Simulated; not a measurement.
**Run report: BNH5, molecular dynamics (part 1 of 3)**

BNH5, multiplicity 2, computed with UKS PBE-D4/def2-mTZVP.

It belongs to a series of runs on one base structure; here: dynamics from the highest image of the converged band.

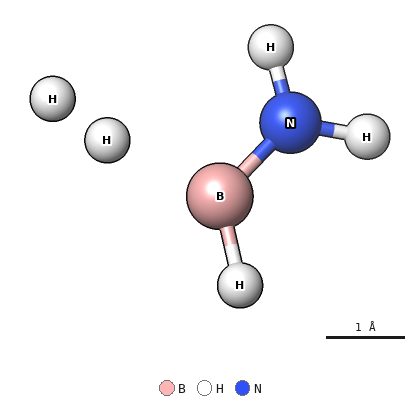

**Figure 1.** The input geometry (ball-and-stick view, seen at a tilt). Bond lengths as drawn: B–H 1.20 Å, B–N 1.38 Å and H–N 1.02 Å.

The input:
```yaml
crystal:
  periodic: [false, false, false]
  atoms:
    - { symbol: B, position_ang: [-0.028721, 0.241616, -0.111918] }
    - { symbol: H, position_ang: [0.032326, -0.254431, 1.436337] }
    - { symbol: "N", position_ang: [1.211131, 0.019605, -0.679629] }
    - { symbol: H, position_ang: [1.988085, -0.395521, -0.16459] }
    - { symbol: H, position_ang: [1.458257, 0.245161, -1.645015] }
    - { symbol: H, position_ang: [-0.964113, 0.727337, -0.684526] }
    - { symbol: H, position_ang: [0.217435, -0.583766, 2.239338] }
magnetization:
  spin_polarized: true
  initial_magnetization: 1
basis:
  gaussian: { orbitals: def2-mTZVP }
hamiltonian:
  xc: pbe
  dispersion: d4
md:
  timestep: 0.5
  n_steps: 200
  ensemble: nve
  temperature: 100.0
  initial_velocities: maxwell_boltzmann
  seed: 9356
```

Run as:
```bash
dft run input.yaml --threads 1 --pin off --max-ram 2048MiB --backend cpu --events-out ev --progress --plain --runs-dir out
```

Log:
```
Engine: dft, aarch64-unknown-linux-gnu
Functional definition: PBE
  parameter kappa = 0.804
  parameter beta = 0.06672455060314922
  exchange = pbe_x(kappa = kappa, mu = beta*pi^2/3)
  correlation = pbe_c(beta = beta)
532 factors; their error is unknown
mean field evaluation 1: about -2234.8300 eV, gradient 4.6e1 eV
mean field evaluation 2: about -2209.9860 eV, gradient 7.9e1 eV
mean field evaluation 4: about -2242.7694 eV, gradient 6.3e0 eV
mean field evaluation 8: about -2243.0163 eV, gradient 3.1e-2 eV
mean field evaluation 16: about -2242.9997 eV, gradient 1.3e-5 eV
mean field -2242.99965096 eV, -82.4287168130 hartree, gradient 1.3e-5 eV, S^2 0.756191; 0 other end points of the search recorded, 0 dependent functions left out
the calculation of the forces begins
reference -2242.99968815 eV, -82.4287181797 hartree; 9, 8 occupied and 44, 45 virtual orbitals, 532 factors
md step     0: t =     0.00 fs  T =   100.0 K  F+E_penalty+E_count = -2243.07488400 eV  E_kin = 0.064630 eV  conserved = -2243.01025400 eV  (27 SCF iters)
these checks for a lower state are left out or cut short: starts, cluster_reference, orbital_swaps, neighbouring_geometries, increment
532 factors; their error is unknown
mean field -2242.99836377 eV, -82.4286695095 hartree, gradient 2.5e-5 eV, S^2 0.756194; 0 other end points of the search recorded, 0 dependent functions left out
the calculation of the forces begins
reference -2242.99840091 eV, -82.4286708745 hartree; 9, 8 occupied and 44, 45 virtual orbitals, 532 factors
md step     1: t =     0.50 fs  T =    98.6 K  F+E_penalty+E_count = -2243.07396882 eV  E_kin = 0.063731 eV  conserved = -2243.01023743 eV  (31 SCF iters)
[... from here on the SCF iterations and repeated set-up lines of each step are left out, up to the last step ...]
md step     2: t =     1.00 fs  T =    94.4 K  F+E_penalty+E_count = -2243.07121054 eV  E_kin = 0.061019 eV  conserved = -2243.01019175 eV  (31 SCF iters)
md step     3: t =     1.50 fs  T =    88.5 K  F+E_penalty+E_count = -2243.06732837 eV  E_kin = 0.057194 eV  conserved = -2243.01013428 eV  (31 SCF iters)
md step     4: t =     2.00 fs  T =    82.2 K  F+E_penalty+E_count = -2243.06322872 eV  E_kin = 0.053144 eV  conserved = -2243.01008447 eV  (31 SCF iters)
md step     5: t =     2.50 fs  T =    76.8 K  F+E_penalty+E_count = -2243.05969885 eV  E_kin = 0.049641 eV  conserved = -2243.01005747 eV  (25 SCF iters)
md step     6: t =     3.00 fs  T =    72.9 K  F+E_penalty+E_count = -2243.05716655 eV  E_kin = 0.047107 eV  conserved = -2243.01005991 eV  (26 SCF iters)
md step     7: t =     3.50 fs  T =    70.4 K  F+E_penalty+E_count = -2243.05559493 eV  E_kin = 0.045507 eV  conserved = -2243.01008827 eV  (31 SCF iters)
md step     8: t =     4.00 fs  T =    68.7 K  F+E_penalty+E_count = -2243.05453934 eV  E_kin = 0.044409 eV  conserved = -2243.01012993 eV  (32 SCF iters)
md step     9: t =     4.50 fs  T =    66.8 K  F+E_penalty+E_count = -2243.05334881 eV  E_kin = 0.043182 eV  conserved = -2243.01016671 eV  (32 SCF iters)
md step    10: t =     5.00 fs  T =    63.9 K  F+E_penalty+E_count = -2243.05145262 eV  E_kin = 0.041272 eV  conserved = -2243.01018108 eV  (31 SCF iters)
md step    11: t =     5.50 fs  T =    59.5 K  F+E_penalty+E_count = -2243.04863390 eV  E_kin = 0.038471 eV  conserved = -2243.01016325 eV  (31 SCF iters)
md step    12: t =     6.00 fs  T =    54.2 K  F+E_penalty+E_count = -2243.04517804 eV  E_kin = 0.035061 eV  conserved = -2243.01011686 eV  (31 SCF iters)
md step    13: t =     6.50 fs  T =    49.1 K  F+E_penalty+E_count = -2243.04181102 eV  E_kin = 0.031751 eV  conserved = -2243.01005955 eV  (31 SCF iters)
md step    14: t =     7.00 fs  T =    45.5 K  F+E_penalty+E_count = -2243.03942319 eV  E_kin = 0.029407 eV  conserved = -2243.01001630 eV  (24 SCF iters)
md step    15: t =     7.50 fs  T =    44.4 K  F+E_penalty+E_count = -2243.03868379 eV  E_kin = 0.028676 eV  conserved = -2243.01000764 eV  (25 SCF iters)
md step    16: t =     8.00 fs  T =    45.9 K  F+E_penalty+E_count = -2243.03972634 eV  E_kin = 0.029687 eV  conserved = -2243.01003885 eV  (24 SCF iters)
md step    17: t =     8.50 fs  T =    49.5 K  F+E_penalty+E_count = -2243.04206783 eV  E_kin = 0.031971 eV  conserved = -2243.01009696 eV  (24 SCF iters)
md step    18: t =     9.00 fs  T =    53.6 K  F+E_penalty+E_count = -2243.04480740 eV  E_kin = 0.034650 eV  conserved = -2243.01015737 eV  (28 SCF iters)
md step    19: t =     9.50 fs  T =    57.0 K  F+E_penalty+E_count = -2243.04700399 eV  E_kin = 0.036808 eV  conserved = -2243.01019610 eV  (31 SCF iters)
md step    20: t =    10.00 fs  T =    58.6 K  F+E_penalty+E_count = -2243.04804845 eV  E_kin = 0.037848 eV  conserved = -2243.01020015 eV  (32 SCF iters)
md step    21: t =    10.50 fs  T =    58.3 K  F+E_penalty+E_count = -2243.04786921 eV  E_kin = 0.037698 eV  conserved = -2243.01017145 eV  (32 SCF iters)
md step    22: t =    11.00 fs  T =    56.9 K  F+E_penalty+E_count = -2243.04690795 eV  E_kin = 0.036784 eV  conserved = -2243.01012385 eV  (31 SCF iters)
md step    23: t =    11.50 fs  T =    55.4 K  F+E_penalty+E_count = -2243.04590668 eV  E_kin = 0.035830 eV  conserved = -2243.01007644 eV  (33 SCF iters)
md step    24: t =    12.00 fs  T =    55.0 K  F+E_penalty+E_count = -2243.04560922 eV  E_kin = 0.035563 eV  conserved = -2243.01004645 eV  (26 SCF iters)
md step    25: t =    12.50 fs  T =    56.4 K  F+E_penalty+E_count = -2243.04648888 eV  E_kin = 0.036445 eV  conserved = -2243.01004393 eV  (26 SCF iters)
md step    26: t =    13.00 fs  T =    59.6 K  F+E_penalty+E_count = -2243.04858836 eV  E_kin = 0.038519 eV  conserved = -2243.01006906 eV  (33 SCF iters)
md step    27: t =    13.50 fs  T =    64.1 K  F+E_penalty+E_count = -2243.05151694 eV  E_kin = 0.041405 eV  conserved = -2243.01011205 eV  (33 SCF iters)
md step    28: t =    14.00 fs  T =    68.8 K  F+E_penalty+E_count = -2243.05460642 eV  E_kin = 0.044451 eV  conserved = -2243.01015566 eV  (32 SCF iters)
md step    29: t =    14.50 fs  T =    72.7 K  F+E_penalty+E_count = -2243.05718302 eV  E_kin = 0.047003 eV  conserved = -2243.01018048 eV  (32 SCF iters)
md step    30: t =    15.00 fs  T =    75.3 K  F+E_penalty+E_count = -2243.05886958 eV  E_kin = 0.048697 eV  conserved = -2243.01017236 eV  (32 SCF iters)
md step    31: t =    15.50 fs  T =    76.9 K  F+E_penalty+E_count = -2243.05980166 eV  E_kin = 0.049672 eV  conserved = -2243.01012956 eV  (32 SCF iters)
md step    32: t =    16.00 fs  T =    78.3 K  F+E_penalty+E_count = -2243.06064910 eV  E_kin = 0.050583 eV  conserved = -2243.01006608 eV  (32 SCF iters)
md step    33: t =    16.50 fs  T =    81.1 K  F+E_penalty+E_count = -2243.06239663 eV  E_kin = 0.052389 eV  conserved = -2243.01000770 eV  (32 SCF iters)
md step    34: t =    17.00 fs  T =    86.6 K  F+E_penalty+E_count = -2243.06594862 eV  E_kin = 0.055968 eV  conserved = -2243.00998066 eV  (31 SCF iters)
md step    35: t =    17.50 fs  T =    95.5 K  F+E_penalty+E_count = -2243.07173026 eV  E_kin = 0.061732 eV  conserved = -2243.00999865 eV  (31 SCF iters)
md step    36: t =    18.00 fs  T =   107.4 K  F+E_penalty+E_count = -2243.07948219 eV  E_kin = 0.069427 eV  conserved = -2243.01005544 eV  (29 SCF iters)
md step    37: t =    18.50 fs  T =   121.0 K  F+E_penalty+E_count = -2243.08835669 eV  E_kin = 0.078228 eV  conserved = -2243.01012872 eV  (32 SCF iters)
md step    38: t =    19.00 fs  T =   134.7 K  F+E_penalty+E_count = -2243.09726185 eV  E_kin = 0.087070 eV  conserved = -2243.01019160 eV  (32 SCF iters)
md step    39: t =    19.50 fs  T =   147.1 K  F+E_penalty+E_count = -2243.10527615 eV  E_kin = 0.095050 eV  conserved = -2243.01022574 eV  (32 SCF iters)
md step    40: t =    20.00 fs  T =   157.4 K  F+E_penalty+E_count = -2243.11193703 eV  E_kin = 0.101709 eV  conserved = -2243.01022808 eV  (31 SCF iters)
md step    41: t =    20.50 fs  T =   165.7 K  F+E_penalty+E_count = -2243.11729610 eV  E_kin = 0.107087 eV  conserved = -2243.01020946 eV  (31 SCF iters)
md step    42: t =    21.00 fs  T =   172.6 K  F+E_penalty+E_count = -2243.12175618 eV  E_kin = 0.111569 eV  conserved = -2243.01018758 eV  (32 SCF iters)
md step    43: t =    21.50 fs  T =   178.9 K  F+E_penalty+E_count = -2243.12579546 eV  E_kin = 0.115617 eV  conserved = -2243.01017842 eV  (31 SCF iters)
md step    44: t =    22.00 fs  T =   184.9 K  F+E_penalty+E_count = -2243.12971202 eV  E_kin = 0.119523 eV  conserved = -2243.01018942 eV  (31 SCF iters)
md step    45: t =    22.50 fs  T =   190.7 K  F+E_penalty+E_count = -2243.13349599 eV  E_kin = 0.123279 eV  conserved = -2243.01021652 eV  (31 SCF iters)
md step    46: t =    23.00 fs  T =   195.9 K  F+E_penalty+E_count = -2243.13687896 eV  E_kin = 0.126633 eV  conserved = -2243.01024561 eV  (31 SCF iters)
md step    47: t =    23.50 fs  T =   200.0 K  F+E_penalty+E_count = -2243.13954073 eV  E_kin = 0.129283 eV  conserved = -2243.01025820 eV  (31 SCF iters)
md step    48: t =    24.00 fs  T =   202.9 K  F+E_penalty+E_count = -2243.14138742 eV  E_kin = 0.131148 eV  conserved = -2243.01023966 eV  (31 SCF iters)
md step    49: t =    24.50 fs  T =   205.1 K  F+E_penalty+E_count = -2243.14277342 eV  E_kin = 0.132586 eV  conserved = -2243.01018765 eV  (30 SCF iters)
md step    50: t =    25.00 fs  T =   208.0 K  F+E_penalty+E_count = -2243.14453952 eV  E_kin = 0.134423 eV  conserved = -2243.01011640 eV  (30 SCF iters)
md step    51: t =    25.50 fs  T =   213.1 K  F+E_penalty+E_count = -2243.14779916 eV  E_kin = 0.137745 eV  conserved = -2243.01005418 eV  (30 SCF iters)
md step    52: t =    26.00 fs  T =   222.0 K  F+E_penalty+E_count = -2243.15351218 eV  E_kin = 0.143480 eV  conserved = -2243.01003267 eV  (30 SCF iters)
md step    53: t =    26.50 fs  T =   235.1 K  F+E_penalty+E_count = -2243.16200473 eV  E_kin = 0.151932 eV  conserved = -2243.01007247 eV  (32 SCF iters)
md step    54: t =    27.00 fs  T =   251.4 K  F+E_penalty+E_count = -2243.17265684 eV  E_kin = 0.162486 eV  conserved = -2243.01017130 eV  (31 SCF iters, 3 dispersion substeps)
md step    55: t =    27.50 fs  T =   268.7 K  F+E_penalty+E_count = -2243.18393797 eV  E_kin = 0.173636 eV  conserved = -2243.01030184 eV  (28 SCF iters, 3 dispersion substeps)
md step    56: t =    28.00 fs  T =   283.8 K  F+E_penalty+E_count = -2243.19382374 eV  E_kin = 0.183402 eV  conserved = -2243.01042173 eV  (31 SCF iters, 3 dispersion substeps)
md step    57: t =    28.50 fs  T =   293.9 K  F+E_penalty+E_count = -2243.20044615 eV  E_kin = 0.189955 eV  conserved = -2243.01049073 eV  (31 SCF iters, 3 dispersion substeps)
md step    58: t =    29.00 fs  T =   297.4 K  F+E_penalty+E_count = -2243.20271809 eV  E_kin = 0.192232 eV  conserved = -2243.01048618 eV  (31 SCF iters, 3 dispersion substeps)
md step    59: t =    29.50 fs  T =   294.4 K  F+E_penalty+E_count = -2243.20069381 eV  E_kin = 0.190284 eV  conserved = -2243.01040973 eV  (31 SCF iters, 3 dispersion substeps)
md step    60: t =    30.00 fs  T =   286.7 K  F+E_penalty+E_count = -2243.19555461 eV  E_kin = 0.185270 eV  conserved = -2243.01028420 eV  (31 SCF iters, 3 dispersion substeps)
md step    61: t =    30.50 fs  T =   277.1 K  F+E_penalty+E_count = -2243.18926158 eV  E_kin = 0.179118 eV  conserved = -2243.01014397 eV  (31 SCF iters, 3 dispersion substeps)
md step    62: t =    31.00 fs  T =   269.2 K  F+E_penalty+E_count = -2243.18401941 eV  E_kin = 0.173995 eV  conserved = -2243.01002408 eV  (30 SCF iters, 3 dispersion substeps)
md step    63: t =    31.50 fs  T =   265.8 K  F+E_penalty+E_count = -2243.18172204 eV  E_kin = 0.171770 eV  conserved = -2243.00995157 eV  (30 SCF iters, 3 dispersion substeps)
md step    64: t =    32.00 fs  T =   268.6 K  F+E_penalty+E_count = -2243.18352155 eV  E_kin = 0.173581 eV  conserved = -2243.00994019 eV  (30 SCF iters, 3 dispersion substeps)
md step    65: t =    32.50 fs  T =   277.9 K  F+E_penalty+E_count = -2243.18960725 eV  E_kin = 0.179618 eV  conserved = -2243.00998883 eV  (30 SCF iters, 3 dispersion substeps)
md step    66: t =    33.00 fs  T =   292.7 K  F+E_penalty+E_count = -2243.19922463 eV  E_kin = 0.189142 eV  conserved = -2243.01008270 eV  (30 SCF iters, 3 dispersion substeps)
md step    67: t =    33.50 fs  T =   310.6 K  F+E_penalty+E_count = -2243.21091253 eV  E_kin = 0.200715 eV  conserved = -2243.01019770 eV  (30 SCF iters, 3 dispersion substeps)
md step    68: t =    34.00 fs  T =   328.9 K  F+E_penalty+E_count = -2243.22288824 eV  E_kin = 0.212581 eV  conserved = -2243.01030707 eV  (30 SCF iters, 3 dispersion substeps)
md step    69: t =    34.50 fs  T =   345.2 K  F+E_penalty+E_count = -2243.23347253 eV  E_kin = 0.223083 eV  conserved = -2243.01038913 eV  (30 SCF iters, 3 dispersion substeps)
md step    70: t =    35.00 fs  T =   357.4 K  F+E_penalty+E_count = -2243.24143250 eV  E_kin = 0.231000 eV  conserved = -2243.01043300 eV  (30 SCF iters, 3 dispersion substeps)
md step    71: t =    35.50 fs  T =   364.7 K  F+E_penalty+E_count = -2243.24615372 eV  E_kin = 0.235715 eV  conserved = -2243.01043916 eV  (30 SCF iters, 3 dispersion substeps)
md step    72: t =    36.00 fs  T =   367.0 K  F+E_penalty+E_count = -2243.24763377 eV  E_kin = 0.237220 eV  conserved = -2243.01041415 eV  (30 SCF iters, 3 dispersion substeps)
md step    73: t =    36.50 fs  T =   365.2 K  F+E_penalty+E_count = -2243.24637578 eV  E_kin = 0.236012 eV  conserved = -2243.01036381 eV  (30 SCF iters, 3 dispersion substeps)
md step    74: t =    37.00 fs  T =   360.5 K  F+E_penalty+E_count = -2243.24328140 eV  E_kin = 0.232990 eV  conserved = -2243.01029189 eV  (29 SCF iters, 3 dispersion substeps)
md step    75: t =    37.50 fs  T =   354.9 K  F+E_penalty+E_count = -2243.23956892 eV  E_kin = 0.229363 eV  conserved = -2243.01020562 eV  (30 SCF iters, 3 dispersion substeps)
md step    76: t =    38.00 fs  T =   350.5 K  F+E_penalty+E_count = -2243.23664016 eV  E_kin = 0.226518 eV  conserved = -2243.01012251 eV  (31 SCF iters, 3 dispersion substeps)
md step    77: t =    38.50 fs  T =   349.3 K  F+E_penalty+E_count = -2243.23580639 eV  E_kin = 0.225738 eV  conserved = -2243.01006842 eV  (31 SCF iters, 3 dispersion substeps)
md step    78: t =    39.00 fs  T =   352.5 K  F+E_penalty+E_count = -2243.23790319 eV  E_kin = 0.227838 eV  conserved = -2243.01006510 eV  (31 SCF iters, 3 dispersion substeps)
md step    79: t =    39.50 fs  T =   360.3 K  F+E_penalty+E_count = -2243.24297216 eV  E_kin = 0.232856 eV  conserved = -2243.01011627 eV  (31 SCF iters, 3 dispersion substeps)
md step    80: t =    40.00 fs  T =   371.3 K  F+E_penalty+E_count = -2243.25020673 eV  E_kin = 0.240002 eV  conserved = -2243.01020430 eV  (31 SCF iters, 3 dispersion substeps)
md step    81: t =    40.50 fs  T =   383.6 K  F+E_penalty+E_count = -2243.25821154 eV  E_kin = 0.247911 eV  conserved = -2243.01030013 eV  (31 SCF iters, 3 dispersion substeps)
md step    82: t =    41.00 fs  T =   394.6 K  F+E_penalty+E_count = -2243.26543734 eV  E_kin = 0.255060 eV  conserved = -2243.01037761 eV  (31 SCF iters, 3 dispersion substeps)
md step    83: t =    41.50 fs  T =   402.5 K  F+E_penalty+E_count = -2243.27058340 eV  E_kin = 0.260161 eV  conserved = -2243.01042252 eV  (31 SCF iters, 3 dispersion substeps)
md step    84: t =    42.00 fs  T =   406.0 K  F+E_penalty+E_count = -2243.27283475 eV  E_kin = 0.262403 eV  conserved = -2243.01043180 eV  (31 SCF iters, 3 dispersion substeps)
md step    85: t =    42.50 fs  T =   404.7 K  F+E_penalty+E_count = -2243.27193606 eV  E_kin = 0.261529 eV  conserved = -2243.01040744 eV  (31 SCF iters, 3 dispersion substeps)
md step    86: t =    43.00 fs  T =   398.9 K  F+E_penalty+E_count = -2243.26818461 eV  E_kin = 0.257833 eV  conserved = -2243.01035126 eV  (31 SCF iters, 3 dispersion substeps)
md step    87: t =    43.50 fs  T =   390.1 K  F+E_penalty+E_count = -2243.26241276 eV  E_kin = 0.252148 eV  conserved = -2243.01026486 eV  (30 SCF iters, 3 dispersion substeps)
md step    88: t =    44.00 fs  T =   380.3 K  F+E_penalty+E_count = -2243.25595734 eV  E_kin = 0.245803 eV  conserved = -2243.01015466 eV  (30 SCF iters, 3 dispersion substeps)
md step    89: t =    44.50 fs  T =   372.1 K  F+E_penalty+E_count = -2243.25054278 eV  E_kin = 0.240505 eV  conserved = -2243.01003771 eV  (30 SCF iters, 3 dispersion substeps)
md step    90: t =    45.00 fs  T =   368.3 K  F+E_penalty+E_count = -2243.24799724 eV  E_kin = 0.238055 eV  conserved = -2243.00994251 eV  (30 SCF iters, 3 dispersion substeps)
md step    91: t =    45.50 fs  T =   371.2 K  F+E_penalty+E_count = -2243.24979833 eV  E_kin = 0.239897 eV  conserved = -2243.00990138 eV  (32 SCF iters, 3 dispersion substeps)
md step    92: t =    46.00 fs  T =   381.6 K  F+E_penalty+E_count = -2243.25657072 eV  E_kin = 0.246634 eV  conserved = -2243.00993661 eV  (31 SCF iters, 3 dispersion substeps)
md step    93: t =    46.50 fs  T =   398.7 K  F+E_penalty+E_count = -2243.26774798 eV  E_kin = 0.257700 eV  conserved = -2243.01004802 eV  (27 SCF iters, 3 dispersion substeps)
md step    94: t =    47.00 fs  T =   419.9 K  F+E_penalty+E_count = -2243.28158431 eV  E_kin = 0.271374 eV  conserved = -2243.01021014 eV  (31 SCF iters, 3 dispersion substeps)
md step    95: t =    47.50 fs  T =   441.2 K  F+E_penalty+E_count = -2243.29555806 eV  E_kin = 0.285177 eV  conserved = -2243.01038077 eV  (31 SCF iters, 3 dispersion substeps)
md step    96: t =    48.00 fs  T =   458.8 K  F+E_penalty+E_count = -2243.30703621 eV  E_kin = 0.296521 eV  conserved = -2243.01051532 eV  (30 SCF iters, 3 dispersion substeps)
md step    97: t =    48.50 fs  T =   469.4 K  F+E_penalty+E_count = -2243.31397614 eV  E_kin = 0.303396 eV  conserved = -2243.01057978 eV  (30 SCF iters, 3 dispersion substeps)
md step    98: t =    49.00 fs  T =   471.8 K  F+E_penalty+E_count = -2243.31545999 eV  E_kin = 0.304902 eV  conserved = -2243.01055804 eV  (30 SCF iters, 3 dispersion substeps)
md step    99: t =    49.50 fs  T =   466.5 K  F+E_penalty+E_count = -2243.31193846 eV  E_kin = 0.301483 eV  conserved = -2243.01045505 eV  (31 SCF iters, 3 dispersion substeps)
md step   100: t =    50.00 fs  T =   456.2 K  F+E_penalty+E_count = -2243.30513416 eV  E_kin = 0.294837 eV  conserved = -2243.01029704 eV  (30 SCF iters, 3 dispersion substeps)
md step   101: t =    50.50 fs  T =   444.8 K  F+E_penalty+E_count = -2243.29760456 eV  E_kin = 0.287476 eV  conserved = -2243.01012886 eV  (30 SCF iters, 3 dispersion substeps)
md step   102: t =    51.00 fs  T =   436.4 K  F+E_penalty+E_count = -2243.29202382 eV  E_kin = 0.282020 eV  conserved = -2243.01000394 eV  (30 SCF iters, 3 dispersion substeps)
md step   103: t =    51.50 fs  T =   433.8 K  F+E_penalty+E_count = -2243.29035050 eV  E_kin = 0.280384 eV  conserved = -2243.00996604 eV  (31 SCF iters, 3 dispersion substeps)
md step   104: t =    52.00 fs  T =   438.1 K  F+E_penalty+E_count = -2243.29316369 eV  E_kin = 0.283135 eV  conserved = -2243.01002873 eV  (31 SCF iters, 3 dispersion substeps)
md step   105: t =    52.50 fs  T =   447.6 K  F+E_penalty+E_count = -2243.29946882 eV  E_kin = 0.289303 eV  conserved = -2243.01016570 eV  (31 SCF iters, 3 dispersion substeps)
md step   106: t =    53.00 fs  T =   459.2 K  F+E_penalty+E_count = -2243.30710944 eV  E_kin = 0.296789 eV  conserved = -2243.01032061 eV  (31 SCF iters, 3 dispersion substeps)
md step   107: t =    53.50 fs  T =   469.1 K  F+E_penalty+E_count = -2243.31363060 eV  E_kin = 0.303197 eV  conserved = -2243.01043328 eV  (31 SCF iters, 3 dispersion substeps)
```

Cost: the PBE-D4/def2-mTZVP dynamics run behind this (7 atoms in its input) took 4.3 min on one thread of Arm Neoverse V2, with a peak memory of 0.1 GiB. The host was shared, and the program was a development build.
